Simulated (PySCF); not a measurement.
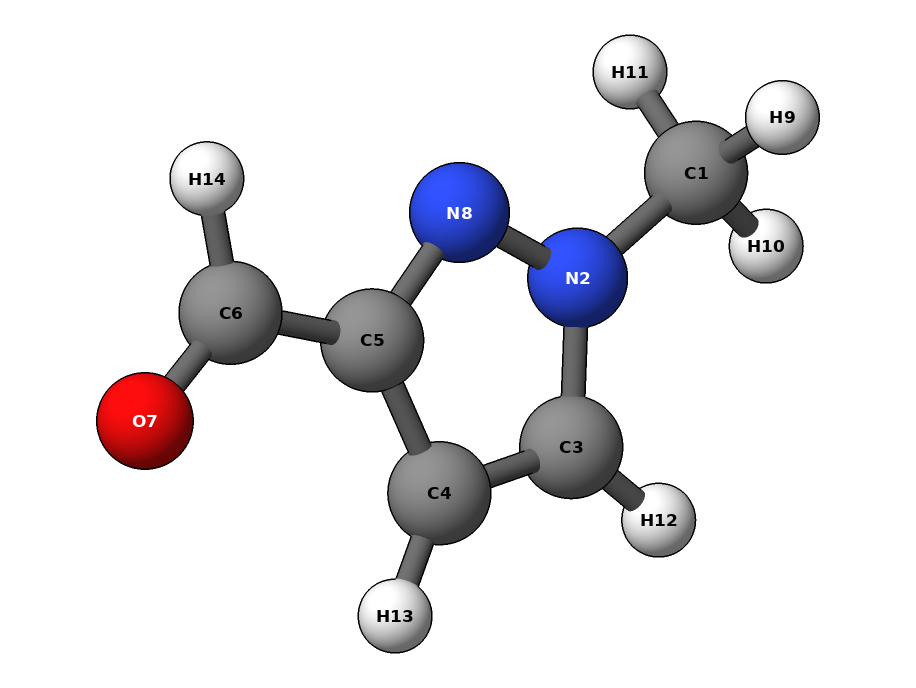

Computed geometry: GFN2-xTB optimisation. No frequency run is at hand to confirm it as a minimum. Properties computed with GIAO PBE0/pcSseg-1 NMR shielding, non-relativistic, gas phase (PySCF 2.14.0). Principal shieldings σ11 ≤ σ22 ≤ σ33, span Ω = σ33 − σ11, skew κ = 3(σiso − σ22)/Ω.

Question. Which N atom has the most anisotropic shielding?

Answer. N8, with a span of 542 ppm.

Give the shielding tensors of the N atoms.

| atom | σ11 | σ22 | σ33 | σiso | Ω | κ |
| --- | --- | --- | --- | --- | --- | --- |
| N2 | −89.0 | 64.3 | 130.8 | 35.4 | 219.8 | −0.40 |
| N8 | −374.9 | −94.3 | 166.7 | −100.8 | 541.6 | −0.04 |

Shieldings and span in ppm.

Cost: the PBE0/pcSseg-1 NMR shielding run behind this (14 atoms in its input) took 16 s of wall time on one thread (processor not recorded).
